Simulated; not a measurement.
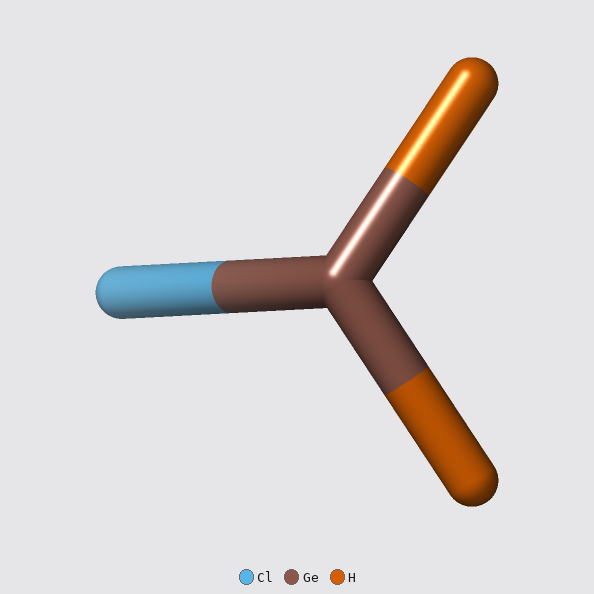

Charge 0, doublet. The geometry was computed by an optimisation with PBE0-D4/def2-TZVP. No frequency run is at hand to confirm it as a minimum. Method: UKS PBE0-D4/def2-TZVPP.

> Estimate the HOMO energy (Kohn–Sham orbital).

−6.66 eV.

> Estimate the ⟨S²⟩ of the determinant.

0.752.

Cost: the PBE0-D4/def2-TZVPP run behind this (4 atoms in its input) needed 2.1 s (wall time) on 2 threads of Arm Neoverse V2. The host was shared, and the program was a development build.
